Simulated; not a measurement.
# C2H5B···HBr: what the fields show

The calculation's input:

```
crystal:
  periodic: [false, false, false]
  atoms:
    - {symbol: B, position_ang: [-0.131731, 0.299797, 0.502661]}
    - {symbol: Br, position_ang: [0.614122, -0.700290, -2.931227]}
    - {symbol: C, position_ang: [-0.401384, 1.377727, -0.326187]}
    - {symbol: H, position_ang: [0.190216, 0.120644, -1.777605]}
    - {symbol: C, position_ang: [0.161862, -0.949711, 1.308679]}
    - {symbol: H, position_ang: [-1.394924, 1.571579, -0.719319]}
    - {symbol: H, position_ang: [0.333680, 2.149934, -0.532398]}
    - {symbol: H, position_ang: [-0.702811, -1.617096, 1.198595]}
    - {symbol: H, position_ang: [1.022680, -1.488664, 0.902741]}
    - {symbol: H, position_ang: [0.308289, -0.764020, 2.374061]}
basis:
  gaussian: {orbitals: def2-TZVPP}
hamiltonian: {xc: pbe0, dispersion: d4}
output: {orbitals: {seedname: orbitals}}
```

Launched as:

```sh
dft run in.yaml --threads 4 --pin off --events-out ev --progress --plain --max-ram 9574MiB
```

The product side of a reaction path; geometry: PBE0-D4/def2-TZVP.

Level of theory: RKS PBE0-D4/def2-TZVPP.

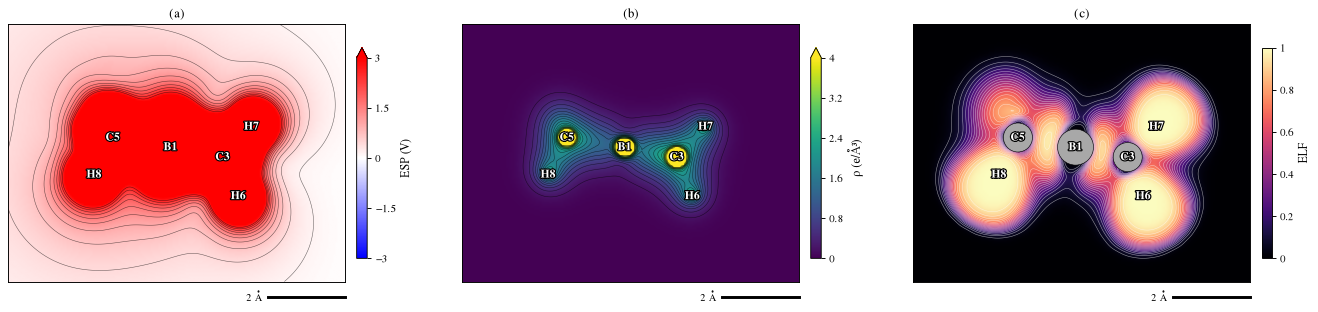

Figure 1. (a) electrostatic potential; (b) total electron density; (c) electron localisation function on the plane of atoms H6, C3 and H7. Grey discs cover the atomic cores in the ELF map.

Question: What do the fields say about this system?

Answer: Atoms in the plane: B, C and H.
C–B (1.39 Å): ρ is about 1.9 e/Å³ halfway; the ELF peaks at about 0.95 between the atoms (localised, covalent bonding).
C–H (1.09 Å): ρ at the midpoint is about 1.9 e/Å³; the ELF climbs to about 1 towards the hydrogen, as it does in any bond to H (a covalent bond by its length).
C–B (1.52 Å): ρ is about 1.5 e/Å³ halfway; the ELF peaks at about 0.95 between the atoms; localised, covalent bonding.
The potential has no marked negative region in this plane.

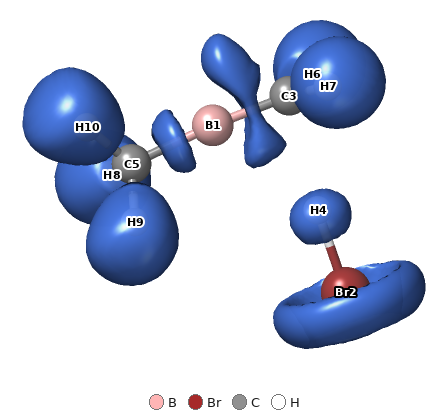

Figure 2. Isosurface of the electron localisation function at 0.85 (blue), seen across its widest extent. Core shells and regions of very low density are left out.

Question: Where are the electrons localised?

Answer: The surface consists of two regions between bonded B–C atoms (shared pairs), six regions around hydrogen nuclei and one ring or bowl of non-bonding electrons around Br. Profiles from the grid: C3···H4 (2.01 Å): the ELF dips to about 0.35 between them.

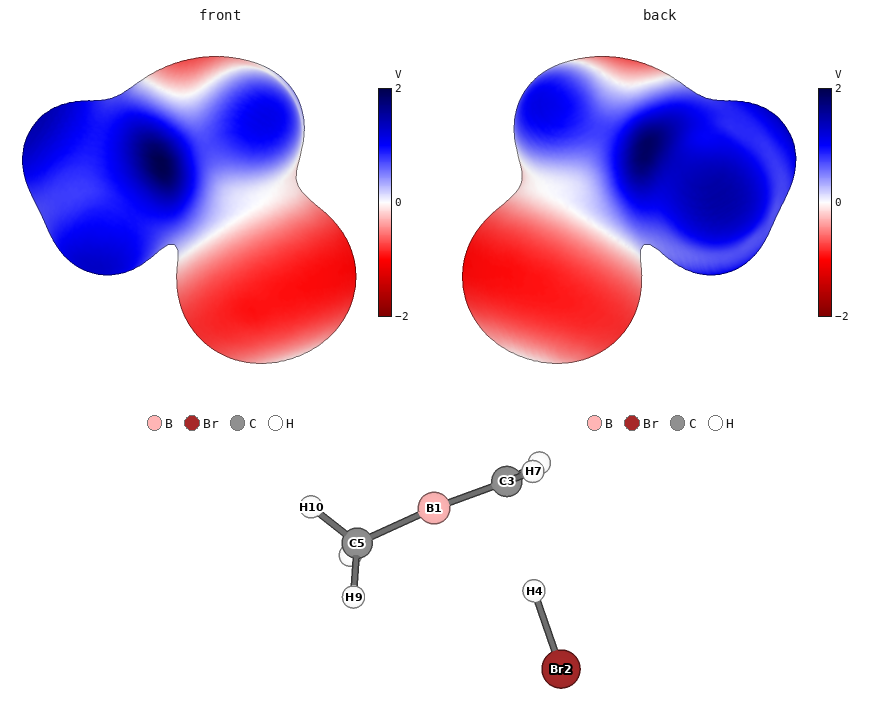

Figure 3. The molecular electrostatic potential painted on the density surface at 0.002 e/bohr³, seen from the front and from behind; the colour scale runs from red (negative) to blue (positive). The bare structure is drawn below in the same view.

Question: Describe the electrostatic potential map.

Answer: The most negative region (about −1.0 V) lies over Br2, the most positive (about +1.9 V) over B1.

Cost: a run of the PBE0-D4/def2-TZVPP calculation behind this (10 atoms in its input) took 2.5 s on 4 threads of Arm Neoverse V2. The host was shared, so the time is rough. The program was a development build.
